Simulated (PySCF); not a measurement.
**C$_{4}$H$_{10}$OSi (SMILES C[C@H]1CO[SiH2]C1): density, localisation and related maps**

Input file:

```
{"job": {"kind": "nmr", "xc": "PBE0", "basis": "pcSseg-1", "pop": false}, "charge": 0, "multiplicity": 1}
C     -1.764900    -0.303400    -0.801100
C     -0.361200     0.095200    -0.711000
C     -0.079200     1.307800     0.257800
O      1.297200     1.472700     0.452800
Si     2.009400     0.026900     0.509300
C      0.530000    -1.018400    -0.344000
H     -2.551300     0.427800    -0.774900
H     -2.160100    -0.909700     0.083600
H     -2.020500    -1.029600    -1.680700
H     -0.133900     0.406800    -1.808300
H     -0.532700     2.184700    -0.273400
H     -0.665300     1.090200     1.188800
H      3.132400    -0.323000    -0.213700
H      2.087200    -0.524800     1.878500
H      0.785700    -1.642500    -1.163200
H     -0.073800    -1.683500     0.166000
```

Launched as:

```sh
OMP_NUM_THREADS=1 python probes_run.py task.json out
```

Geometry: GFN2-xTB, MD frame at 250 fs, 600 K.

The calculation used PySCF 2.14.0, PBE0/pcSseg-1, SCF density, gas phase, non-relativistic.

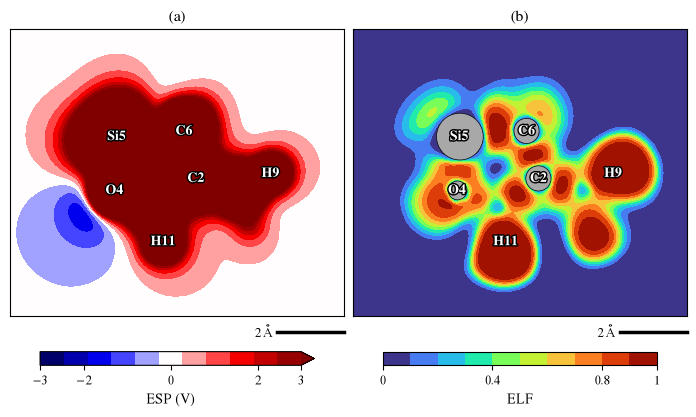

Figure 1. (a) electrostatic potential; (b) electron localisation function on the plane of atoms O4, Si5 and C6. Grey discs cover the atomic cores in the ELF map.

Interpret the plot.

The section cuts through C, O, Si and H sites.
C–C (1.47 Å): the ELF peaks at about 0.95 between the atoms, as expected for a shared electron pair.
Si–O (1.61 Å): the ELF peaks at about 0.85 between the atoms; a short, strongly polar bond.
C–Si (2.00 Å): the ELF peaks at about 0.95 between the atoms; a covalent bond.
The ELF also peaks beside O4, away from the bonds: lone-pair regions.
In this plane, outside the dense part of the molecule, the potential is most negative (−1.7 V) near O4.

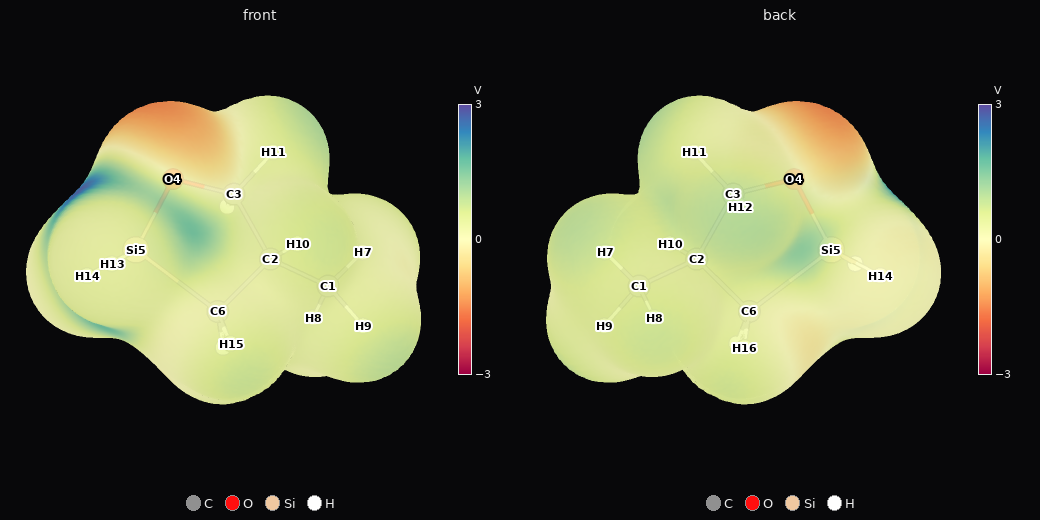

Figure 2. The molecular electrostatic potential painted on the density surface at 0.004 e/bohr³, seen from the front and from behind; the colour scale runs from red (negative) to blue (positive).

Describe the electrostatic potential map.

The most negative region (about −1.5 V, or −35 kcal/mol for a unit charge) lies over O4, the most positive (about +2.6 V, or +60 kcal/mol for a unit charge) over Si5. O4 is a likely acceptor of a hydrogen bond.

Run time: the PBE0/pcSseg-1 NMR shielding run behind this (16 atoms in its input) took 62 s (wall time) on one thread (processor not recorded).
